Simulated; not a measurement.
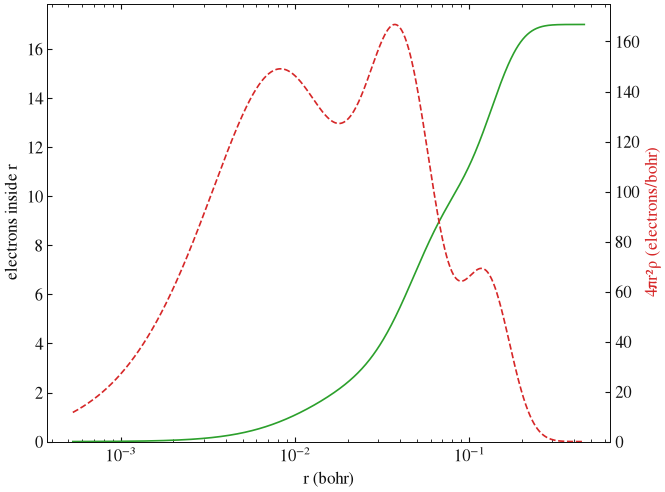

System: the americium ion Am⁷⁸⁺, configuration [Ne] 3s2 3p5 (3p1/2: 2, 3p3/2: 3). Theory: Dirac Kohn-Sham, PBEsol, spin-unpolarised, spherical densities, finite nucleus (computed with the in-house radial solver).

The plot shows the number of electrons inside radius r (solid) and the radial density 4πr²ρ (dashed).

**What does the plot show?**

The count levels off at 17 electrons. Half of them lie within 0.0621 bohr, 90 % within 0.166 bohr and 99 % within 0.242 bohr. The radial density has minima at 0.0179 and 0.0894 bohr, where the count stands at 2.1 and 10.6; these part the shells that the density resolves.

The run behind this took 0.07 s on one thread (processor not recorded).
